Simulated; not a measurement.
# BAs: further runs on a relaxed guess, part 3 of 4

Aim: for this structure of BAs, see whether it has a gap, which orbitals make up the states near it and how charge is shared, tighten the relaxation, compute its phonons and see how the gap depends on the level of theory.

DFT PBE, scalar-relativistic, plane waves, PAW. Earlier steps stand in the parts before.

### 7 Phonon dispersion

Contents of input.yaml:

```yaml
crystal:
  lattice:
    - [0.0, 2.4046893507, 2.4046893507]
    - [2.4046893507, 0.0, 2.4046893507]
    - [2.4046893507, 2.4046893507, 0.0]
  atoms:
    - { symbol: B, position: [0.25, 0.25, 0.25] }
    - { symbol: As, position: [0.5, 0.5, 0.5] }
basis:
  ecutwfc: 420
kpoints:
  mp_grid: { grid: [12, 12, 12] }
hamiltonian:
  xc: pbe
scf:
  occupations: { method: fixed }
output:
  eigenvalues: true
phonons:
  method: dfpt
  dielectric: true
  rigid_motions: translations
  eigenvectors: true
  qmesh: [4, 4, 4]
  temperatures: { t_max: 1000, t_step: 100 }
  qpath:
    path:
      - [[0.0, 0.0, 0.0], [-0.5, -0.5, 0.0], [-0.375, -0.375, 0.25]]
      - [[-0.375, 0.0, 0.375], [0.0, 0.0, 0.0], [0.0, 0.0, 0.5], [-0.5, -0.25, 0.25], [-0.5, -0.5, 0.0]]
    npoints: 8
```

On the command line:

```bash
$ dft run input.yaml --threads 1 --pin off --max-ram 2560MiB --backend cpu --events-out ev --progress --plain --runs-dir out
```

The log of the run:

```text
Warning: phonons: the dynamical matrix that this run interpolates holds no multipole term above the dipole-dipole one, and a site of this crystal is no centre of inversion, so its interpolated transverse optical and acoustic branches and sound speeds can stay off near Gamma, and the density of states and the thermodynamics with them. What a run solves at a wave vector of phonons.qpoints, Gamma apart, where the deck admits one, is free of this, and under fd what a larger phonons.supercell samples
Warning: RAYON_NUM_THREADS=1 ignored (pool sized by the plan → 1); use --threads N
Engine: dft, x86_64-unknown-linux-gnu
Pseudopotentials: kind: paw
Pseudopotential: B, paw, valence charge 3, recommended cutoff 420 eV (normal), B.paw
Pseudopotential: As, paw, valence charge 15, recommended cutoff 420 eV (normal), As.paw
Functional definition: PBE
  parameter kappa = 0.804
  parameter beta = 0.06672455060314922
  exchange = pbe_x(kappa = kappa, mu = beta*pi^2/3)
  correlation = pbe_c(beta = beta)
Crystal: 2 atoms, lattice volume = 27.810 Å³
Basis set: ecut = 420 eV, 537 PW (Γ), exchange–correlation on 48×48×48 points (8 copies of the dense FFT grid, shifted against one another)
Bands: 13, of which v1, the nominal top of the filled ones, is band 9 counted from 1 (8 counted from 0)
Symmetry: 24 space group operations
k-points: 280 of 1728 (irreducible under 4 space group operations, time reversal used)
Non-local potential: B, projectors of the file, l = 0: 2, l = 1: 2, l = 2: 1
Non-local potential: As, projectors of the file, l = 0: 2, l = 1: 2, l = 2: 3, l = 3: 1
PAW form: soft (Blöchl's): semilocal exchange-correlation on the pseudo side does not see the compensation charge
PAW one-centre angular grid: B, 110 points (default); XC on 64 Gauss nodes
PAW one-centre angular grid: As, 590 points (default); XC on 64 Gauss nodes
Initial density: superposition of atomic densities (neutral atoms: chi_scale 0, normalization atom), corrected by the library's trained network
Initial wavefunctions: pseudopotential atomic-orbital guess
Functional: x = pbe(κ = 0.804, μ = 0.2195149727645171), c = pbe(β = 0.06672455060314922)
SCF iter   1: F=—  HF=-5012.105315 eV  |F-HF|=—  |Δ(HF+E_count)|=         —  Δρ=7.27e-4  dr2=7.15e-5  ethr=1.77e-3  ⟨swp⟩=4.4  Hψ=18352  notcnv=0  defer=381
preconditioner: auto → none  [insulator: Δε(μ)=1.214 eV  Ē_g=12.254 eV  n_scr=8 (ndim 8)  ℏωp=19.9 eV  f_vac=0.001  ε∞_Penn≈3.6]
SCF iter   2: F=—  HF=-5012.105292 eV  |F-HF|=—  |Δ(HF+E_count)|=   2.23e-5  Δρ=4.14e-4  dr2=2.83e-5  ethr=3.97e-7  ⟨swp⟩=2.7  Hψ=8944  notcnv=0  defer=547
SCF iter   3: F=—  HF=-5012.105312 eV  |F-HF|=—  |Δ(HF+E_count)|=   1.94e-5  Δρ=2.37e-4  dr2=4.11e-6  ethr=1.57e-7  ⟨swp⟩=2.5  Hψ=5938  notcnv=0  defer=91
SCF iter   4: F=—  HF=-5012.105337 eV  |F-HF|=—  |Δ(HF+E_count)|=   2.53e-5  Δρ=5.28e-5  dr2=1.17e-6  ethr=2.28e-8  ⟨swp⟩=2.0  Hψ=6160  notcnv=0  defer=23
SCF iter   5: F=—  HF=-5012.105336 eV  |F-HF|=—  |Δ(HF+E_count)|=   6.91e-7  Δρ=1.07e-5  dr2=4.68e-8  ethr=6.47e-9  ⟨swp⟩=2.0  Hψ=6121  notcnv=0  defer=2
SCF iter   6: F=—  HF=-5012.105336 eV  |F-HF|=—  |Δ(HF+E_count)|=   5.03e-9  Δρ=5.50e-6  dr2=1.04e-8  ethr=2.60e-10  ⟨swp⟩=1.4  Hψ=3971  notcnv=0  defer=2
SCF iter   7: F=-5012.105336 eV  HF=-5012.105336 eV  |F-HF|=1.82e-12  |Δ(HF+E_count)|=   5.11e-9  Δρ=1.35e-7  dr2=1.88e-12  ethr=1.00e-12  ⟨swp⟩=5.4  Hψ=22463  notcnv=0
SCF 1 converged in 7 iterations: F = -5012.105336 eV  dr2 = 1.88e-12
NSCF: frozen V_eff on 1 k-points
DFPT response loops at Γ: preconditioner auto → none (the input reference at scf.mixing.eps_inf says where Resta's filter doesn't serve); β = 0.50; Broyden in place of MSR1
── the response to a field inside a basis, on 12×12×12 k-points: an SCF that follows is theirs, and a resumed run solves both again ──
Bands: 10, of which v1, the nominal top of the filled ones, is band 9 counted from 1 (8 counted from 0)
k-points: 182 of 1728 (irreducible under 6 space group operations, time reversal used)
Initial density: handed on by an earlier stage of this run
Initial wavefunctions: pseudopotential atomic-orbital guess (no wavefunctions were taken with the density)
Eigensolver: Dense (182 Hₖ)
SCF iter   1: F=—  HF=-5012.104328 eV  |F-HF|=—  |Δ(HF+E_count)|=         —  Δρ=1.13e-4  dr2=7.55e-7  ethr=1.00e-1
preconditioner: auto → none  [insulator: Δε(μ)=1.359 eV  Ē_g=9.574 eV  n_scr=8 (ndim 8)  ℏωp=19.9 eV  f_vac=0.001  ε∞_Penn≈5.3]
SCF iter   2: F=—  HF=-5012.104330 eV  |F-HF|=—  |Δ(HF+E_count)|=   1.02e-6  Δρ=6.43e-5  dr2=3.50e-7  ethr=4.19e-9
SCF iter   3: F=-5012.104330 eV  HF=-5012.104330 eV  |F-HF|=2.95e-8  |Δ(HF+E_count)|=   6.11e-7  Δρ=2.08e-5  dr2=5.02e-8  ethr=1.94e-9
SCF 1 converged in 3 iterations: F = -5012.104330 eV  dr2 = 5.02e-8
DFPT response loops at Γ: mixed as the last ones told, above
NSCF: frozen V_eff on 72 k-points
NSCF: frozen V_eff on 1872 k-points
DFPT response loops at q = (0, 0, 0.25) (fractional): mixed as the last ones told, above
NSCF: frozen V_eff on 952 k-points
DFPT response loops at q = (0, 0, -0.5) (fractional): preconditioner auto → Resta (q_TF=auto, 2.537 Å⁻¹)  ε∞=7.0 (no band partly filled); β = 1.00, the filter's whole step (`scf.mixing.beta` (0.50) is not read by the response loops at its default; to damp them type it under 1.00, their step now; it binds the ground state too); Broyden in place of MSR1
NSCF: frozen V_eff on 1020 k-points
DFPT response loops at q = (0, 0.25, 0.25) (fractional): preconditioner auto → none (the input reference at scf.mixing.eps_inf says where Resta's filter doesn't serve); β = 0.50; Broyden in place of MSR1
NSCF: frozen V_eff on 3456 k-points
DFPT response loops at q = (0, 0.25, -0.5) (fractional): preconditioner auto → Resta (q_TF=auto, 2.537 Å⁻¹)  ε∞=7.0 (no band partly filled); β = 1.00, the filter's whole step (`scf.mixing.beta` (0.50) is not read by the response loops at its default; to damp them type it under 1.00, their step now; it binds the ground state too); Broyden in place of MSR1
NSCF: frozen V_eff on 1872 k-points
DFPT response loops at q = (0, 0.25, -0.25) (fractional): mixed as the last ones told, above
NSCF: frozen V_eff on 560 k-points
DFPT response loops at q = (0, -0.5, -0.5) (fractional): mixed as the last ones told, above
NSCF: frozen V_eff on 1020 k-points
DFPT response loops at q = (0.25, -0.5, -0.25) (fractional): mixed as the last ones told, above
SCF converged after 7 iterations
Free energy (F): -5012.105336 eV
Harris-Foulkes:  -5012.105336 eV  (|F-HF|=1.82e-12)
Internal energy: -5012.105336 eV  (E = F + TS)
E sigma→0 (E₀):  -5012.105336 eV
Fermi energy:    10.804825 eV
--- Per-component energies (eV) ---
  E_band       = -215.131755
  E_kinetic    = 151.192393
  E_local      = -1711.659482  (includes V_loc(G=0)·N_el)
  E_nonlocal   = -657.826242
  E_hartree    = 946.730593
  E_xc         = -111.107182
  E_vxc        = -117.234887  (∫ρ·V_xc dr)
  E_paw        = -1915.279047  (= ΣΔE_a)
  E_vpaw       = 226.935282  (= ΣTr[D̂ρ^β])
  E_aug_tail   = 0.000006  (compensation charges beyond the density's cutoff)
  E_ewald      = -1714.156375
  E_smearing   = -0.000000  (= −TS)
  E_closure    = 0.000000  (closes the sum)
  Σ components = -5012.105336   (vs F -5012.105336, Δ=0.00e0)
--- Band table (eV; the first three rows and the last of 280) ---
  k-point 0: bands = ["-24.9796", "-24.9796", "-24.9796", "-24.9590", "-24.9590", "-4.4153", "10.8048", "10.8048", "10.8048", "14.0608", "14.0608", "14.0608", "15.2225"]
  k-point 1: bands = ["-24.9794", "-24.9791", "-24.9791", "-24.9590", "-24.9590", "-4.3032", "9.7742", "10.5917", "10.5917", "14.1722", "14.3422", "14.3422", "15.8898"]
  k-point 2: bands = ["-24.9789", "-24.9779", "-24.9779", "-24.9588", "-24.9588", "-3.9709", "7.8811", "10.1391", "10.1391", "14.0117", "14.9313", "14.9313", "17.2742"]
  k-point 279: bands = ["-24.9765", "-24.9730", "-24.9653", "-24.9614", "-24.9561", "-0.1890", "2.8446", "5.4468", "5.7366", "16.0658", "16.6356", "17.5768", "17.7261"]
--- Phonons (Γ-DFPT): 2 representative perturbations + reference, on 280 of 1728 k-points (Σ response iterations 6) ---
  k mesh reduced under 4 symmetry operations, with k and −k counted as one. Each operation leaves every solved perturbation unchanged. A smaller set is not considered because the run solves the response to a homogeneous field
  ASR residual: 8.374e-5 → 0.000e0 eV/Å²; symmetrization residual: 7.531e-7 eV/Å²
  ASR residual per site (eV/Å²): 4.85e-5 8.37e-5
  Γ frequencies (cm⁻¹): 0.00 0.00 0.00 677.27 677.27 677.27
  ε∞ (high-frequency dielectric tensor):
        9.859776     0.000000     0.000000
        0.000000     9.859776     0.000000
        0.000000     0.000000     9.859776
  ε⁰ (static dielectric tensor: ions relaxed, cell fixed):
        9.939669    -0.000000     0.000000
       -0.000000     9.939669     0.000000
        0.000000     0.000000     9.939669
  ε⁰ − ε∞ (ionic part):
        0.079893    -0.000000    -0.000000
       -0.000000     0.079893     0.000000
       -0.000000     0.000000     0.079893
  softest optical mode at Γ: 677.27 cm⁻¹; the repairs (sum rule, projections) moved no ω² at Γ by more than (1.15 cm⁻¹)²
  Born effective charges Z* (e; rows j = field, columns β = displacement):
    site 0:
        -0.44234    0.00000    0.00000
         0.00000   -0.44234   -0.00000
        -0.00000   -0.00000   -0.44234
    site 1:
         0.44234   -0.00000   -0.00000
        -0.00000    0.44234    0.00000
         0.00000    0.00000    0.44234
  Z* charge neutrality: 9.792e-6 e pre-enforcement
  solved inside a basis spanned on kpoints, on 12×12×12 k-points, its susceptibility summed on 16×16×16: ε∞ is read to err by 2.8e-2, Z* by 1.5e-2 e (field_mesh: kpoints solves on kpoints); Z* is corrected for what the basis lacks
  optical modes at Γ without the LO–TO term, one row a degenerate level:
      ω (cm⁻¹)  modes    IR ((D/Å)²/amu)
        677.27      3             1.4335
  optical modes at Γ + LO–TO along q̂ = [1.0000, 0.0000, 0.0000]:
      ω (cm⁻¹)  modes    IR ((D/Å)²/amu)
        677.27      2             0.9557
        680.01      1             0.4778
  optical modes at Γ + LO–TO along q̂ = [0.0000, 1.0000, 0.0000]:
      ω (cm⁻¹)  modes    IR ((D/Å)²/amu)
        677.27      2             0.9557
        680.01      1             0.4778
  optical modes at Γ + LO–TO along q̂ = [0.0000, 0.0000, 1.0000]:
      ω (cm⁻¹)  modes    IR ((D/Å)²/amu)
        677.27      2             0.9557
        680.01      1             0.4778
--- Phonons (arbitrary-q DFPT): 8 irreducible q on the 4×4×4 mesh ---
  q = [0.0000, 0.0000, 0.0000] (star 1, of the zone-centre solve; hermiticity 9.45e-8, symmetrization 7.49e-14): -0.00 -0.00 0.00 677.27 677.27 677.27
  q = [0.0000, 0.0000, 0.2500] (star 8, 2 solved perturbations on 936 of 1728 k-point pairs; hermiticity 7.93e-8, symmetrization 2.16e-12): 110.77 110.77 215.39 658.32 658.32 681.83
  q = [0.0000, 0.0000, -0.5000] (star 4, 2 solved perturbations on 476 of 1728 k-point pairs; hermiticity 5.16e-6, symmetrization 1.37e-6): 138.69 138.69 302.85 650.14 650.14 683.86
  q = [0.0000, 0.2500, 0.2500] (star 6, 4 solved perturbations in 1608 linear systems a pass and spin channel, the states on 510 of 1728 k-point pairs; hermiticity 5.52e-8, symmetrization 2.55e-13): 148.42 148.42 223.78 634.85 634.85 695.36
  q = [0.0000, 0.2500, -0.5000] (star 24, 4 solved perturbations in 5328 linear systems a pass and spin channel, the states on 1728 of 1728 k-point pairs; hermiticity 5.88e-8, symmetrization 2.65e-9): 174.55 220.06 275.94 614.70 623.41 688.73
  q = [0.0000, 0.2500, -0.2500] (star 12, 4 solved perturbations in 2892 linear systems a pass and spin channel, the states on 936 of 1728 k-point pairs; hermiticity 5.42e-8, symmetrization 3.82e-13): 160.95 215.63 251.33 623.67 633.94 679.17
  q = [0.0000, -0.5000, -0.5000] (star 3, 4 solved perturbations in 886 linear systems a pass and spin channel, the states on 280 of 1728 k-point pairs; hermiticity 1.40e-9, symmetrization 3.28e-10): 191.29 191.29 312.13 610.17 610.17 712.52
  q = [0.2500, -0.5000, -0.2500] (star 6, 4 solved perturbations in 1544 linear systems a pass and spin channel, the states on 510 of 1728 k-point pairs; hermiticity 3.48e-6, symmetrization 9.62e-7): 220.23 252.35 258.59 602.91 609.78 682.88
  sum rule: each row above includes the acoustic sum rule's correction from the zone centre's row sums; it moved no ω² by more than (1.10 cm⁻¹)²
  mesh force constants: q→R imaginary residual 1.31e-18; ASR residual 8.374e-5 → 0.000e0 eV/Å²; symmetrization residual 1.421e-14 eV/Å²
  interpolated dispersion: 51 rows × 6 modes
  density of states and harmonic sums: on the 24×24×24 q-mesh, interpolated from the force constants of a 4×4×4 supercell (with the dipole–dipole term)
  largest difference from the sums on the solved wave vectors: F 9.49e-3 eV, S 1.35e-5 and C_V 4.02e-6 eV/K
  zero-point energy: 0.158492 eV/cell   skipped modes (ω ≤ 0): 3   left out of the sums: 3.62e-5 of the cell's modes: C_V's classical limit lies that fraction below 3 k_B per atom; for a crystal, a wire or a layer, F and S can be off by more, and a phonons.interpolated_qmesh denser along its periods is the remedy for the sampling
```

Wall time 17 min (1 thread of Intel Xeon at 2.50GHz (Skylake/Cascade Lake), shared host); peak memory 1.6 GiB.

From phbands.tsv, interpolated from the 4×4×4 mesh, the frequencies at the labelled points (cm⁻¹; i: imaginary):

```
point              frequencies
    X  191 191 312 610 610 712
    U  190 240 281 600 615 694
    K  190 240 281 600 615 694
    L  139 139 303 650 650 684
    W  220 252 259 603 610 683
```

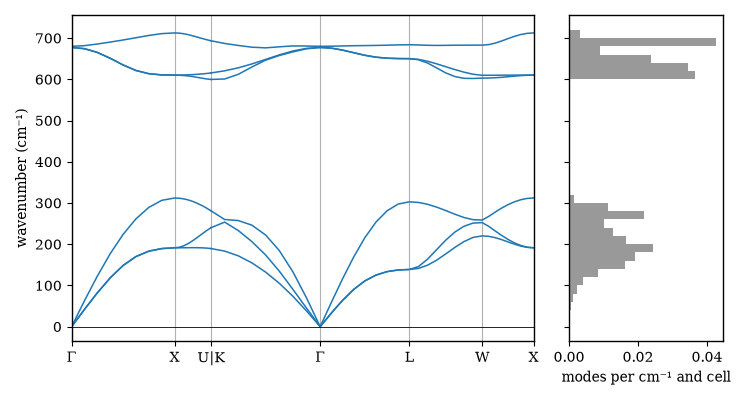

Phonon dispersion and density of states; imaginary frequencies are drawn below zero; the LO field is included.

phthermo.tsv, divided by the number of atoms:

| T (K) | F_vib (meV) | S (k_B) | C_V (k_B) |
| --- | --- | --- | --- |
| 0 | 79.2 | 0.00 | 0.00 |
| 100 | 78.2 | 0.40 | 0.79 |
| 200 | 71.3 | 1.20 | 1.56 |
| 300 | 57.7 | 1.94 | 2.09 |
| 400 | 38.1 | 2.59 | 2.40 |
| 500 | 13.3 | 3.15 | 2.59 |
| 600 | -16.0 | 3.63 | 2.70 |
| 700 | -49.2 | 4.05 | 2.77 |
| 800 | -85.8 | 4.43 | 2.82 |
| 900 | -125.4 | 4.76 | 2.86 |
| 1000 | -167.7 | 5.07 | 2.88 |

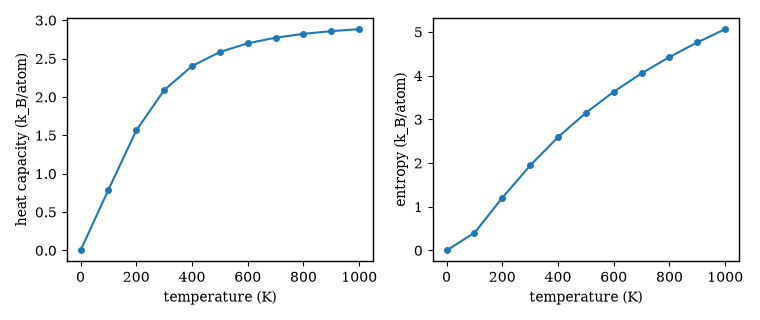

Harmonic heat capacity and entropy; the classical limit of the heat capacity is 3 k_B.

(Part 3 of 4 ends here.)
